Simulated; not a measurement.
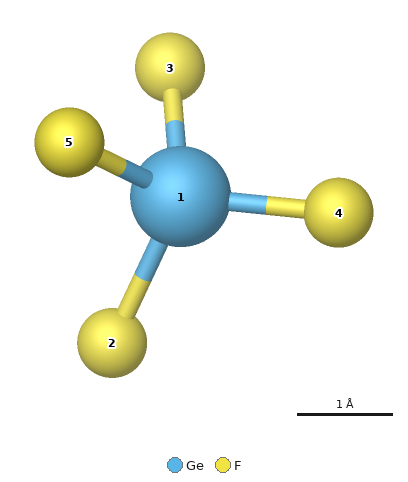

Figure 1. The starting structure (ball-and-stick view, seen at a tilt; atoms are numbered from 1 in the order of the input). Sticks mark near contacts.

# Molecular dynamics, with input and output: GeF₄ (part 1 of 2)

System: GeF₄.
Method: RKS PBE-D4/def2-SVP.

It belongs to a series of runs on one base structure; here: dynamics from the last frame of an earlier run. Figures and captions count atoms from 1; the log counts them from 0 in places.

**Input file**
```yaml
crystal:
  periodic: [false, false, false]
  atoms:
    - { symbol: Ge, position_ang: [0.107318, 0.671882, -0.487908] }
    - { symbol: F, position_ang: [-0.261265, -1.073516, -0.176258] }
    - { symbol: F, position_ang: [1.530143, 1.286167, 0.244646] }
    - { symbol: F, position_ang: [-1.082079, 1.643207, 0.192441] }
    - { symbol: F, position_ang: [0.76672, 0.655577, -2.039722] }
basis:
  gaussian: { orbitals: def2-SVP }
hamiltonian:
  xc: pbe
  dispersion: d4
md:
  timestep: 2.0
  n_steps: 166
  ensemble: nve
  temperature: 3000.0
  initial_velocities: maxwell_boltzmann
  seed: 24641
```

Launched with:
```bash
dft run input.yaml --threads 2 --pin off --max-ram 3072MiB --backend cpu --events-out ev --progress --plain --runs-dir out
```

**What the program printed**
```
Engine: dft, aarch64-unknown-linux-gnu
Functional definition: PBE
  parameter kappa = 0.804
  parameter beta = 0.06672455060314922
  exchange = pbe_x(kappa = kappa, mu = beta*pi^2/3)
  correlation = pbe_c(beta = beta)
943 factors; their error is unknown
mean field evaluation 1: about -67348.0834 eV, gradient 6.5e1 eV
mean field evaluation 2: about -67323.7485 eV, gradient 1.4e2 eV
mean field evaluation 4: about -67354.3639 eV, gradient 9.1e0 eV
mean field evaluation 8: about -67354.4986 eV, gradient 1.1e-1 eV
mean field evaluation 16: about -67354.4290 eV, gradient 2.0e-5 eV
mean field -67354.42898564 eV, -2475.2296107505 hartree, gradient 2.0e-5 eV, S^2 0.000000; 0 other end points of the search recorded, 0 dependent functions left out
the calculation of the forces begins
reference -67354.42901239 eV, -2475.2296117337 hartree; 34, 34 occupied and 54, 54 virtual orbitals, 943 factors
md step     0: t =     0.00 fs  T =  3000.0 K  F+E_penalty+E_count = -67354.51408757 eV  E_kin = 1.163340 eV  conserved = -67353.35074758 eV  (25 SCF iters)
these checks for a lower state are left out or cut short: starts, cluster_reference, orbital_swaps, neighbouring_geometries, increment
943 factors; their error is unknown
mean field -67354.32164984 eV, -2475.2256662326 hartree, gradient 4.4e-5 eV, S^2 0.000000; 0 other end points of the search recorded, 0 dependent functions left out
the calculation of the forces begins
reference -67354.32167672 eV, -2475.2256672206 hartree; 34, 34 occupied and 54, 54 virtual orbitals, 943 factors
md step     1: t =     2.00 fs  T =  2727.5 K  F+E_penalty+E_count = -67354.40699274 eV  E_kin = 1.057662 eV  conserved = -67353.34933058 eV  (25 SCF iters)
[... from here on the SCF iterations and repeated set-up lines of each step are left out, up to the last step ...]
md step     2: t =     4.00 fs  T =  2326.2 K  F+E_penalty+E_count = -67354.24643158 eV  E_kin = 0.902043 eV  conserved = -67353.34438878 eV  (25 SCF iters)
md step     3: t =     6.00 fs  T =  1991.0 K  F+E_penalty+E_count = -67354.11079554 eV  E_kin = 0.772080 eV  conserved = -67353.33871567 eV  (26 SCF iters)
md step     4: t =     8.00 fs  T =  1927.0 K  F+E_penalty+E_count = -67354.08454028 eV  E_kin = 0.747261 eV  conserved = -67353.33727970 eV  (26 SCF iters)
md step     5: t =    10.00 fs  T =  2184.4 K  F+E_penalty+E_count = -67354.18865088 eV  E_kin = 0.847069 eV  conserved = -67353.34158172 eV  (26 SCF iters)
md step     6: t =    12.00 fs  T =  2610.4 K  F+E_penalty+E_count = -67354.36005650 eV  E_kin = 1.012276 eV  conserved = -67353.34778059 eV  (25 SCF iters)
md step     7: t =    14.00 fs  T =  2972.9 K  F+E_penalty+E_count = -67354.50442136 eV  E_kin = 1.152848 eV  conserved = -67353.35157335 eV  (25 SCF iters)
md step     8: t =    16.00 fs  T =  3112.9 K  F+E_penalty+E_count = -67354.55894182 eV  E_kin = 1.207126 eV  conserved = -67353.35181563 eV  (25 SCF iters)
md step     9: t =    18.00 fs  T =  3001.5 K  F+E_penalty+E_count = -67354.51344291 eV  E_kin = 1.163917 eV  conserved = -67353.34952589 eV  (26 SCF iters)
md step    10: t =    20.00 fs  T =  2712.7 K  F+E_penalty+E_count = -67354.39811201 eV  E_kin = 1.051930 eV  conserved = -67353.34618206 eV  (26 SCF iters)
md step    11: t =    22.00 fs  T =  2367.5 K  F+E_penalty+E_count = -67354.26123108 eV  E_kin = 0.918063 eV  conserved = -67353.34316776 eV  (26 SCF iters)
md step    12: t =    24.00 fs  T =  2078.7 K  F+E_penalty+E_count = -67354.14755867 eV  E_kin = 0.806081 eV  conserved = -67353.34147757 eV  (26 SCF iters)
md step    13: t =    26.00 fs  T =  1911.2 K  F+E_penalty+E_count = -67354.08253732 eV  E_kin = 0.741138 eV  conserved = -67353.34139978 eV  (26 SCF iters)
md step    14: t =    28.00 fs  T =  1870.2 K  F+E_penalty+E_count = -67354.06758667 eV  E_kin = 0.725221 eV  conserved = -67353.34236571 eV  (27 SCF iters)
md step    15: t =    30.00 fs  T =  1919.9 K  F+E_penalty+E_count = -67354.08798287 eV  E_kin = 0.744514 eV  conserved = -67353.34346897 eV  (26 SCF iters)
md step    16: t =    32.00 fs  T =  2016.6 K  F+E_penalty+E_count = -67354.12610680 eV  E_kin = 0.782002 eV  conserved = -67353.34410513 eV  (25 SCF iters)
md step    17: t =    34.00 fs  T =  2131.6 K  F+E_penalty+E_count = -67354.17079154 eV  E_kin = 0.826590 eV  conserved = -67353.34420151 eV  (26 SCF iters)
md step    18: t =    36.00 fs  T =  2256.1 K  F+E_penalty+E_count = -67354.21894894 eV  E_kin = 0.874880 eV  conserved = -67353.34406923 eV  (26 SCF iters)
md step    19: t =    38.00 fs  T =  2390.9 K  F+E_penalty+E_count = -67354.27127672 eV  E_kin = 0.927127 eV  conserved = -67353.34414992 eV  (27 SCF iters)
md step    20: t =    40.00 fs  T =  2530.0 K  F+E_penalty+E_count = -67354.32586640 eV  E_kin = 0.981094 eV  conserved = -67353.34477269 eV  (25 SCF iters)
md step    21: t =    42.00 fs  T =  2649.6 K  F+E_penalty+E_count = -67354.37343285 eV  E_kin = 1.027463 eV  conserved = -67353.34596972 eV  (26 SCF iters)
md step    22: t =    44.00 fs  T =  2706.7 K  F+E_penalty+E_count = -67354.39702098 eV  E_kin = 1.049608 eV  conserved = -67353.34741342 eV  (26 SCF iters)
md step    23: t =    46.00 fs  T =  2653.5 K  F+E_penalty+E_count = -67354.37733981 eV  E_kin = 1.028967 eV  conserved = -67353.34837261 eV  (26 SCF iters)
md step    24: t =    48.00 fs  T =  2464.5 K  F+E_penalty+E_count = -67354.30365267 eV  E_kin = 0.955676 eV  conserved = -67353.34797668 eV  (25 SCF iters)
md step    25: t =    50.00 fs  T =  2168.5 K  F+E_penalty+E_count = -67354.18656728 eV  E_kin = 0.840889 eV  conserved = -67353.34567796 eV  (25 SCF iters)
md step    26: t =    52.00 fs  T =  1862.1 K  F+E_penalty+E_count = -67354.06435192 eV  E_kin = 0.722091 eV  conserved = -67353.34226072 eV  (25 SCF iters)
md step    27: t =    54.00 fs  T =  1675.3 K  F+E_penalty+E_count = -67353.98969359 eV  E_kin = 0.649633 eV  conserved = -67353.34006038 eV  (25 SCF iters)
md step    28: t =    56.00 fs  T =  1687.2 K  F+E_penalty+E_count = -67353.99542473 eV  E_kin = 0.654276 eV  conserved = -67353.34114840 eV  (25 SCF iters)
md step    29: t =    58.00 fs  T =  1858.5 K  F+E_penalty+E_count = -67354.06567542 eV  E_kin = 0.720704 eV  conserved = -67353.34497182 eV  (26 SCF iters)
md step    30: t =    60.00 fs  T =  2050.9 K  F+E_penalty+E_count = -67354.14409438 eV  E_kin = 0.795312 eV  conserved = -67353.34878252 eV  (26 SCF iters)
md step    31: t =    62.00 fs  T =  2123.4 K  F+E_penalty+E_count = -67354.17357489 eV  E_kin = 0.823425 eV  conserved = -67353.35014992 eV  (26 SCF iters)
md step    32: t =    64.00 fs  T =  2022.7 K  F+E_penalty+E_count = -67354.13280438 eV  E_kin = 0.784350 eV  conserved = -67353.34845408 eV  (26 SCF iters)
md step    33: t =    66.00 fs  T =  1809.1 K  F+E_penalty+E_count = -67354.04643273 eV  E_kin = 0.701540 eV  conserved = -67353.34489311 eV  (26 SCF iters)
md step    34: t =    68.00 fs  T =  1611.0 K  F+E_penalty+E_count = -67353.96665007 eV  E_kin = 0.624706 eV  conserved = -67353.34194387 eV  (26 SCF iters)
md step    35: t =    70.00 fs  T =  1533.9 K  F+E_penalty+E_count = -67353.93643284 eV  E_kin = 0.594824 eV  conserved = -67353.34160856 eV  (27 SCF iters)
md step    36: t =    72.00 fs  T =  1590.5 K  F+E_penalty+E_count = -67353.96038829 eV  E_kin = 0.616751 eV  conserved = -67353.34363705 eV  (27 SCF iters)
md step    37: t =    74.00 fs  T =  1706.5 K  F+E_penalty+E_count = -67354.00774953 eV  E_kin = 0.661746 eV  conserved = -67353.34600389 eV  (25 SCF iters)
md step    38: t =    76.00 fs  T =  1789.8 K  F+E_penalty+E_count = -67354.04107480 eV  E_kin = 0.694056 eV  conserved = -67353.34701841 eV  (26 SCF iters)
md step    39: t =    78.00 fs  T =  1793.0 K  F+E_penalty+E_count = -67354.04169848 eV  E_kin = 0.695305 eV  conserved = -67353.34639373 eV  (26 SCF iters)
md step    40: t =    80.00 fs  T =  1729.7 K  F+E_penalty+E_count = -67354.01555770 eV  E_kin = 0.670761 eV  conserved = -67353.34479703 eV  (27 SCF iters)
md step    41: t =    82.00 fs  T =  1653.4 K  F+E_penalty+E_count = -67353.98426083 eV  E_kin = 0.641164 eV  conserved = -67353.34309693 eV  (26 SCF iters)
md step    42: t =    84.00 fs  T =  1624.6 K  F+E_penalty+E_count = -67353.97200870 eV  E_kin = 0.630004 eV  conserved = -67353.34200485 eV  (26 SCF iters)
md step    43: t =    86.00 fs  T =  1683.5 K  F+E_penalty+E_count = -67353.99466910 eV  E_kin = 0.652811 eV  conserved = -67353.34185855 eV  (26 SCF iters)
md step    44: t =    88.00 fs  T =  1835.5 K  F+E_penalty+E_count = -67354.05435441 eV  E_kin = 0.711764 eV  conserved = -67353.34259088 eV  (26 SCF iters)
md step    45: t =    90.00 fs  T =  2053.5 K  F+E_penalty+E_count = -67354.14016132 eV  E_kin = 0.796301 eV  conserved = -67353.34386020 eV  (25 SCF iters)
md step    46: t =    92.00 fs  T =  2290.1 K  F+E_penalty+E_count = -67354.23329460 eV  E_kin = 0.888071 eV  conserved = -67353.34522397 eV  (26 SCF iters)
md step    47: t =    94.00 fs  T =  2495.5 K  F+E_penalty+E_count = -67354.31396566 eV  E_kin = 0.967723 eV  conserved = -67353.34624244 eV  (25 SCF iters)
md step    48: t =    96.00 fs  T =  2635.1 K  F+E_penalty+E_count = -67354.36834695 eV  E_kin = 1.021840 eV  conserved = -67353.34650660 eV  (25 SCF iters)
md step    49: t =    98.00 fs  T =  2704.9 K  F+E_penalty+E_count = -67354.39470968 eV  E_kin = 1.048920 eV  conserved = -67353.34578919 eV  (24 SCF iters)
md step    50: t =   100.00 fs  T =  2738.2 K  F+E_penalty+E_count = -67354.40623719 eV  E_kin = 1.061835 eV  conserved = -67353.34440197 eV  (25 SCF iters)
md step    51: t =   102.00 fs  T =  2790.4 K  F+E_penalty+E_count = -67354.42548588 eV  E_kin = 1.082044 eV  conserved = -67353.34344175 eV  (25 SCF iters)
md step    52: t =   104.00 fs  T =  2898.2 K  F+E_penalty+E_count = -67354.46801557 eV  E_kin = 1.123851 eV  conserved = -67353.34416488 eV  (25 SCF iters)
md step    53: t =   106.00 fs  T =  3039.3 K  F+E_penalty+E_count = -67354.52511240 eV  E_kin = 1.178583 eV  conserved = -67353.34652953 eV  (25 SCF iters)
md step    54: t =   108.00 fs  T =  3138.0 K  F+E_penalty+E_count = -67354.56549158 eV  E_kin = 1.216854 eV  conserved = -67353.34863725 eV  (26 SCF iters)
md step    55: t =   110.00 fs  T =  3131.4 K  F+E_penalty+E_count = -67354.56255636 eV  E_kin = 1.214281 eV  conserved = -67353.34827559 eV  (25 SCF iters)
md step    56: t =   112.00 fs  T =  3039.6 K  F+E_penalty+E_count = -67354.52426811 eV  E_kin = 1.178679 eV  conserved = -67353.34558907 eV  (25 SCF iters)
md step    57: t =   114.00 fs  T =  2955.8 K  F+E_penalty+E_count = -67354.48966203 eV  E_kin = 1.146207 eV  conserved = -67353.34345520 eV  (26 SCF iters)
md step    58: t =   116.00 fs  T =  2950.1 K  F+E_penalty+E_count = -67354.48825440 eV  E_kin = 1.143984 eV  conserved = -67353.34427052 eV  (26 SCF iters)
md step    59: t =   118.00 fs  T =  2992.0 K  F+E_penalty+E_count = -67354.50717987 eV  E_kin = 1.160223 eV  conserved = -67353.34695650 eV  (26 SCF iters)
md step    60: t =   120.00 fs  T =  2983.0 K  F+E_penalty+E_count = -67354.50544524 eV  E_kin = 1.156752 eV  conserved = -67353.34869369 eV  (26 SCF iters)
md step    61: t =   122.00 fs  T =  2850.7 K  F+E_penalty+E_count = -67354.45361973 eV  E_kin = 1.105449 eV  conserved = -67353.34817068 eV  (26 SCF iters)
md step    62: t =   124.00 fs  T =  2600.2 K  F+E_penalty+E_count = -67354.35443387 eV  E_kin = 1.008304 eV  conserved = -67353.34613028 eV  (27 SCF iters)
md step    63: t =   126.00 fs  T =  2295.6 K  F+E_penalty+E_count = -67354.23414166 eV  E_kin = 0.890198 eV  conserved = -67353.34394369 eV  (26 SCF iters)
md step    64: t =   128.00 fs  T =  2012.3 K  F+E_penalty+E_count = -67354.12289567 eV  E_kin = 0.780335 eV  conserved = -67353.34256110 eV  (26 SCF iters)
md step    65: t =   130.00 fs  T =  1799.9 K  F+E_penalty+E_count = -67354.04017112 eV  E_kin = 0.697947 eV  conserved = -67353.34222458 eV  (25 SCF iters)
md step    66: t =   132.00 fs  T =  1670.3 K  F+E_penalty+E_count = -67353.99037400 eV  E_kin = 0.647695 eV  conserved = -67353.34267930 eV  (27 SCF iters)
md step    67: t =   134.00 fs  T =  1605.3 K  F+E_penalty+E_count = -67353.96605043 eV  E_kin = 0.622509 eV  conserved = -67353.34354100 eV  (27 SCF iters)
md step    68: t =   136.00 fs  T =  1570.6 K  F+E_penalty+E_count = -67353.95356659 eV  E_kin = 0.609054 eV  conserved = -67353.34451254 eV  (25 SCF iters)
md step    69: t =   138.00 fs  T =  1528.2 K  F+E_penalty+E_count = -67353.93798298 eV  E_kin = 0.592619 eV  conserved = -67353.34536407 eV  (26 SCF iters)
md step    70: t =   140.00 fs  T =  1447.4 K  F+E_penalty+E_count = -67353.90708824 eV  E_kin = 0.561288 eV  conserved = -67353.34580069 eV  (27 SCF iters)
md step    71: t =   142.00 fs  T =  1316.8 K  F+E_penalty+E_count = -67353.85610631 eV  E_kin = 0.510644 eV  conserved = -67353.34546260 eV  (27 SCF iters)
md step    72: t =   144.00 fs  T =  1157.5 K  F+E_penalty+E_count = -67353.79297691 eV  E_kin = 0.448857 eV  conserved = -67353.34412020 eV  (27 SCF iters)
md step    73: t =   146.00 fs  T =  1027.8 K  F+E_penalty+E_count = -67353.74076700 eV  E_kin = 0.398567 eV  conserved = -67353.34220006 eV  (27 SCF iters)
md step    74: t =   148.00 fs  T =  1003.3 K  F+E_penalty+E_count = -67353.73009557 eV  E_kin = 0.389068 eV  conserved = -67353.34102787 eV  (26 SCF iters)
md step    75: t =   150.00 fs  T =  1127.7 K  F+E_penalty+E_count = -67353.77927974 eV  E_kin = 0.437289 eV  conserved = -67353.34199076 eV  (27 SCF iters)
md step    76: t =   152.00 fs  T =  1366.5 K  F+E_penalty+E_count = -67353.87492290 eV  E_kin = 0.529883 eV  conserved = -67353.34503967 eV  (26 SCF iters)
md step    77: t =   154.00 fs  T =  1611.8 K  F+E_penalty+E_count = -67353.97338804 eV  E_kin = 0.625013 eV  conserved = -67353.34837460 eV  (25 SCF iters)
md step    78: t =   156.00 fs  T =  1747.1 K  F+E_penalty+E_count = -67354.02725893 eV  E_kin = 0.677474 eV  conserved = -67353.34978499 eV  (26 SCF iters)
md step    79: t =   158.00 fs  T =  1726.8 K  F+E_penalty+E_count = -67354.01786180 eV  E_kin = 0.669601 eV  conserved = -67353.34826097 eV  (25 SCF iters)
md step    80: t =   160.00 fs  T =  1610.3 K  F+E_penalty+E_count = -67353.96943707 eV  E_kin = 0.624459 eV  conserved = -67353.34497795 eV  (25 SCF iters)
md step    81: t =   162.00 fs  T =  1518.2 K  F+E_penalty+E_count = -67353.93132441 eV  E_kin = 0.588742 eV  conserved = -67353.34258277 eV  (25 SCF iters)
md step    82: t =   164.00 fs  T =  1539.3 K  F+E_penalty+E_count = -67353.93962560 eV  E_kin = 0.596911 eV  conserved = -67353.34271470 eV  (25 SCF iters)
md step    83: t =   166.00 fs  T =  1674.9 K  F+E_penalty+E_count = -67353.99379170 eV  E_kin = 0.649507 eV  conserved = -67353.34428447 eV  (26 SCF iters)
md step    84: t =   168.00 fs  T =  1870.8 K  F+E_penalty+E_count = -67354.07071237 eV  E_kin = 0.725453 eV  conserved = -67353.34525907 eV  (25 SCF iters)
md step    85: t =   170.00 fs  T =  2082.7 K  F+E_penalty+E_count = -67354.15284264 eV  E_kin = 0.807636 eV  conserved = -67353.34520636 eV  (26 SCF iters)
md step    86: t =   172.00 fs  T =  2297.1 K  F+E_penalty+E_count = -67354.23590363 eV  E_kin = 0.890782 eV  conserved = -67353.34512164 eV  (26 SCF iters)
md step    87: t =   174.00 fs  T =  2504.4 K  F+E_penalty+E_count = -67354.31677983 eV  E_kin = 0.971141 eV  conserved = -67353.34563846 eV  (26 SCF iters)
md step    88: t =   176.00 fs  T =  2677.8 K  F+E_penalty+E_count = -67354.38484269 eV  E_kin = 1.038416 eV  conserved = -67353.34642698 eV  (26 SCF iters)
md step    89: t =   178.00 fs  T =  2783.0 K  F+E_penalty+E_count = -67354.42609534 eV  E_kin = 1.079187 eV  conserved = -67353.34690786 eV  (26 SCF iters)
md step    90: t =   180.00 fs  T =  2796.5 K  F+E_penalty+E_count = -67354.43131459 eV  E_kin = 1.084425 eV  conserved = -67353.34688928 eV  (26 SCF iters)
md step    91: t =   182.00 fs  T =  2715.2 K  F+E_penalty+E_count = -67354.39938204 eV  E_kin = 1.052908 eV  conserved = -67353.34647401 eV  (26 SCF iters)
md step    92: t =   184.00 fs  T =  2554.0 K  F+E_penalty+E_count = -67354.33617188 eV  E_kin = 0.990399 eV  conserved = -67353.34577240 eV  (26 SCF iters)
md step    93: t =   186.00 fs  T =  2342.7 K  F+E_penalty+E_count = -67354.25316329 eV  E_kin = 0.908449 eV  conserved = -67353.34471419 eV  (26 SCF iters)
md step    94: t =   188.00 fs  T =  2127.1 K  F+E_penalty+E_count = -67354.16807114 eV  E_kin = 0.824844 eV  conserved = -67353.34322672 eV  (26 SCF iters)
md step    95: t =   190.00 fs  T =  1969.2 K  F+E_penalty+E_count = -67354.10518182 eV  E_kin = 0.763629 eV  conserved = -67353.34155263 eV  (26 SCF iters)
md step    96: t =   192.00 fs  T =  1935.2 K  F+E_penalty+E_count = -67354.09087349 eV  E_kin = 0.750436 eV  conserved = -67353.34043714 eV  (26 SCF iters)
md step    97: t =   194.00 fs  T =  2066.7 K  F+E_penalty+E_count = -67354.14221180 eV  E_kin = 0.801440 eV  conserved = -67353.34077213 eV  (26 SCF iters)
md step    98: t =   196.00 fs  T =  2349.7 K  F+E_penalty+E_count = -67354.25404464 eV  E_kin = 0.911179 eV  conserved = -67353.34286538 eV  (26 SCF iters)
md step    99: t =   198.00 fs  T =  2704.4 K  F+E_penalty+E_count = -67354.39485494 eV  E_kin = 1.048731 eV  conserved = -67353.34612365 eV  (25 SCF iters)
md step   100: t =   200.00 fs  T =  3008.4 K  F+E_penalty+E_count = -67354.51598172 eV  E_kin = 1.166588 eV  conserved = -67353.34939344 eV  (25 SCF iters)
md step   101: t =   202.00 fs  T =  3141.8 K  F+E_penalty+E_count = -67354.56971496 eV  E_kin = 1.218343 eV  conserved = -67353.35137170 eV  (25 SCF iters)
md step   102: t =   204.00 fs  T =  3039.6 K  F+E_penalty+E_count = -67354.52964045 eV  E_kin = 1.178713 eV  conserved = -67353.35092695 eV  (26 SCF iters)
md step   103: t =   206.00 fs  T =  2733.1 K  F+E_penalty+E_count = -67354.40753640 eV  E_kin = 1.059849 eV  conserved = -67353.34768755 eV  (26 SCF iters)
md step   104: t =   208.00 fs  T =  2354.8 K  F+E_penalty+E_count = -67354.25637527 eV  E_kin = 0.913125 eV  conserved = -67353.34325017 eV  (26 SCF iters)
md step   105: t =   210.00 fs  T =  2074.4 K  F+E_penalty+E_count = -67354.14502198 eV  E_kin = 0.804411 eV  conserved = -67353.34061107 eV  (26 SCF iters)
md step   106: t =   212.00 fs  T =  1995.4 K  F+E_penalty+E_count = -67354.11497758 eV  E_kin = 0.773758 eV  conserved = -67353.34121963 eV  (26 SCF iters)
md step   107: t =   214.00 fs  T =  2103.1 K  F+E_penalty+E_count = -67354.15920163 eV  E_kin = 0.815556 eV  conserved = -67353.34364548 eV  (26 SCF iters)
md step   108: t =   216.00 fs  T =  2307.7 K  F+E_penalty+E_count = -67354.24073336 eV  E_kin = 0.894864 eV  conserved = -67353.34586942 eV  (26 SCF iters)
md step   109: t =   218.00 fs  T =  2513.2 K  F+E_penalty+E_count = -67354.32175828 eV  E_kin = 0.974552 eV  conserved = -67353.34720653 eV  (25 SCF iters)
md step   110: t =   220.00 fs  T =  2651.9 K  F+E_penalty+E_count = -67354.37615153 eV  E_kin = 1.028351 eV  conserved = -67353.34780019 eV  (25 SCF iters)
md step   111: t =   222.00 fs  T =  2686.2 K  F+E_penalty+E_count = -67354.38946916 eV  E_kin = 1.041656 eV  conserved = -67353.34781292 eV  (25 SCF iters)
md step   112: t =   224.00 fs  T =  2603.7 K  F+E_penalty+E_count = -67354.35705879 eV  E_kin = 1.009649 eV  conserved = -67353.34741000 eV  (25 SCF iters)
md step   113: t =   226.00 fs  T =  2411.9 K  F+E_penalty+E_count = -67354.28200966 eV  E_kin = 0.935282 eV  conserved = -67353.34672744 eV  (26 SCF iters)
md step   114: t =   228.00 fs  T =  2134.1 K  F+E_penalty+E_count = -67354.17332478 eV  E_kin = 0.827562 eV  conserved = -67353.34576290 eV  (26 SCF iters)
md step   115: t =   230.00 fs  T =  1808.3 K  F+E_penalty+E_count = -67354.04566376 eV  E_kin = 0.701220 eV  conserved = -67353.34444326 eV  (26 SCF iters)
md step   116: t =   232.00 fs  T =  1488.4 K  F+E_penalty+E_count = -67353.91994708 eV  E_kin = 0.577154 eV  conserved = -67353.34279297 eV  (25 SCF iters)
md step   117: t =   234.00 fs  T =  1240.5 K  F+E_penalty+E_count = -67353.82219845 eV  E_kin = 0.481035 eV  conserved = -67353.34116363 eV  (25 SCF iters)
md step   118: t =   236.00 fs  T =  1127.9 K  F+E_penalty+E_count = -67353.77760297 eV  E_kin = 0.437380 eV  conserved = -67353.34022311 eV  (26 SCF iters)
md step   119: t =   238.00 fs  T =  1185.9 K  F+E_penalty+E_count = -67353.80038897 eV  E_kin = 0.459853 eV  conserved = -67353.34053577 eV  (27 SCF iters)
md step   120: t =   240.00 fs  T =  1401.8 K  F+E_penalty+E_count = -67353.88565555 eV  E_kin = 0.543571 eV  conserved = -67353.34208430 eV  (27 SCF iters)
md step   121: t =   242.00 fs  T =  1715.9 K  F+E_penalty+E_count = -67354.00968688 eV  E_kin = 0.665385 eV  conserved = -67353.34430161 eV  (26 SCF iters)
md step   122: t =   244.00 fs  T =  2042.0 K  F+E_penalty+E_count = -67354.13839723 eV  E_kin = 0.791863 eV  conserved = -67353.34653402 eV  (26 SCF iters)
```

Cost: the PBE-D4/def2-SVP dynamics run behind this (5 atoms in its input) took 2.7 min of wall time on 2 threads of Arm Neoverse V2, with a peak memory of 0.12 GiB. The host was shared, and the program was a development build.
